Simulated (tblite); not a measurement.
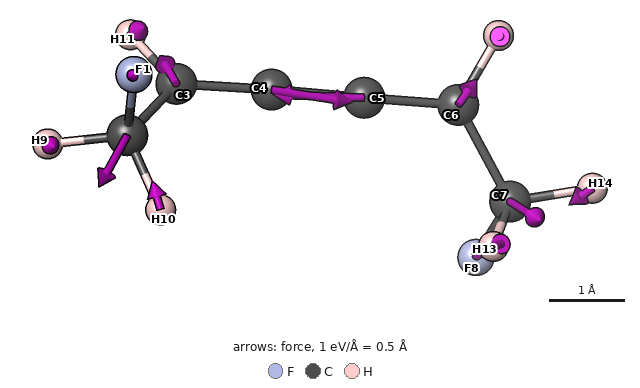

Starting geometry of C6H6F2 with the computed forces as purple arrows. Style: ball-and-stick. Shown at a tilt.

Theory: GFN2-xTB geometry optimisation, gas phase (tblite). 

Is this structure relaxed? If not, where do the atoms go?

Answer. It isn't relaxed: the largest force vector, on a C atom, is 2.61 eV/Å. The final displacements have little in common with the starting forces (cosine between the two patterns 0.17). The energy falls by 22.2 kcal/mol in 93 geometry steps. An F atom moves most after the best rigid fit: 1.05 Å. By element the largest moves are F 1.05 Å, H 0.98 Å, C 0.41 Å. Some distances before and after: C–H 1.141 → 1.094 Å, C–H 1.108 → 1.082 Å, C–C 1.471 → 1.496 Å, C–C 1.277 → 1.257 Å. Among the angles between lasting bonds that change: C–C–H 105.9° → 112.1°, F–C–H 112.0° → 106.2°, C–C–H 120.2° → 115.6°. Among other motions, groups turn about C–C by about 70°, C–C by about 60°.

Timing: the GFN2-xTB geometry optimisation behind this (14 atoms in its input) took 0.83 s of wall time on one thread of Arm Neoverse N1, with a peak memory of 0.18 GiB. The host was shared, so the time is rough.
